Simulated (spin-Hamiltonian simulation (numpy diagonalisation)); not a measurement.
# Ni²⁺: spin levels against field

Levels of a spin Hamiltonian for Ni²⁺ with the field along z. Spin S = 1; g = 2.1869; D = −28800 MHz; E = −2880 MHz.

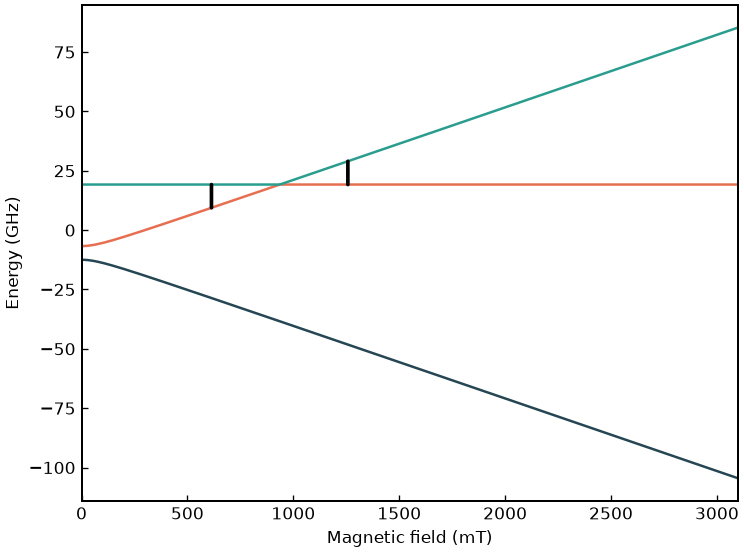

The diagram has 3 levels: 2S + 1 = 3 for the electron spin; the nucleus is left out. At zero field they fall into three groups between 0 and 31700 MHz above the lowest. The splitting is the zero-field splitting of the electron spin. Short strokes mark the allowed transitions at 9.8 GHz: 613.6 mT and 1257.6 mT. Levels 2 and 3, counted from below, cross at 936 mT.

Unless a measurement is named, the values are calculated.
